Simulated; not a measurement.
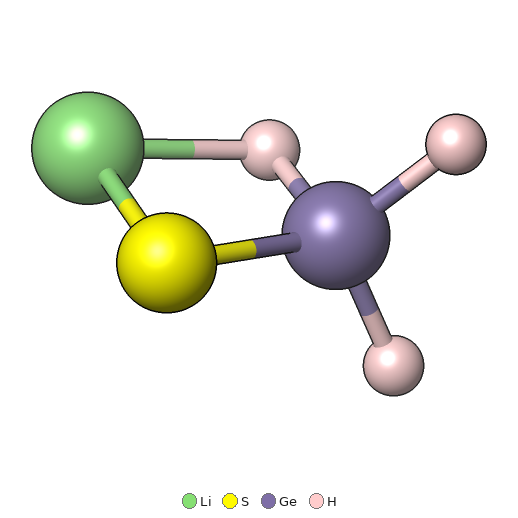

A ball-and-stick model of a molecule.

The geometry was computed by an optimisation with PBE0-D4/def2-TZVP. No frequency run is at hand to confirm it as a minimum.

What does the picture show?

Formula GeH₃LiS. This geometry has Cs symmetry. Coordination: 1 Li bent; 1 S bent; 1 Ge tetrahedral.

The parts below concern this one geometry. Atoms keep their numbers from picture to picture.

**Dipole moment**

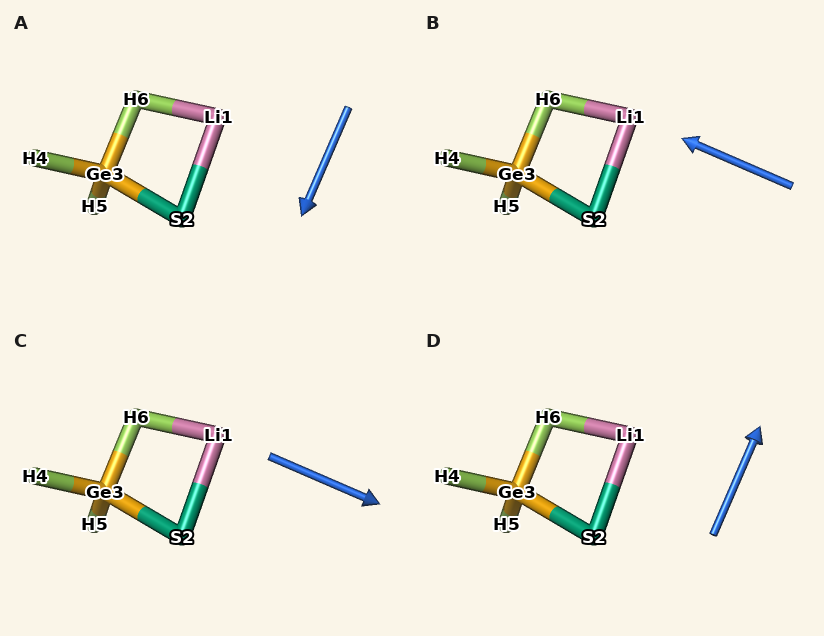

The same molecule four times, each with an arrow. No frequency run is at hand to confirm it as a minimum. Level of theory: RKS PBE0-D4/def2-TZVP.

> Which arrow points along the dipole moment, from the negative to the positive end?

D. The dipole moment is 5.42 D; it points from the side of S2, H4, H5 to the side of Li1, H6 (the outermost atoms at the two ends).

**Electronic properties**

No frequency run is at hand to confirm it as a minimum. Properties computed with RKS PBE0-D4/def2-TZVPP.

> What is the HOMO–LUMO gap?

4.91 eV.

> What is the HOMO energy (Kohn–Sham orbital)?

−6.13 eV.

**Charges**

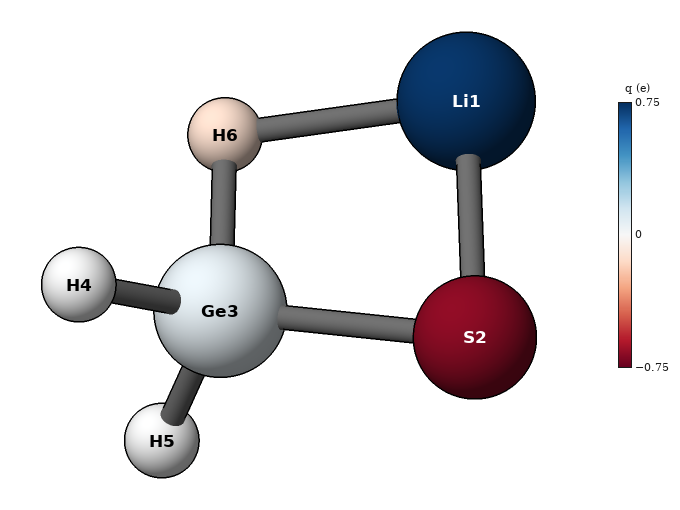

Atoms are coloured by their Mulliken charges. No frequency run is at hand to confirm it as a minimum. Method: RKS PBE0-D4/def2-TZVP.

Give the Mulliken charges atom by atom.

| atom | value (e) |
| --- | --- |
| Li1 | 0.73 |
| S2 | −0.67 |
| Ge3 | 0.07 |
| H4 | 0.00 |
| H5 | 0.00 |
| H6 | −0.13 |

Mulliken values depend strongly on the basis set and can even reverse the polarity of a bond.

Wall-clock times with 6 atoms in the input: PBE0-D4/def2-TZVPP, 2.2 s; PBE0-D4/def2-TZVP relaxation, 41 s. They ran on 2 threads of Arm Neoverse V1. Launch command: `dft run in.yaml --threads 2 --pin off --events-out ev --progress --plain --max-ram 4352MiB`. The times give a sense of scale, and aren't a controlled comparison. The hosts were shared, and the program was a development build.
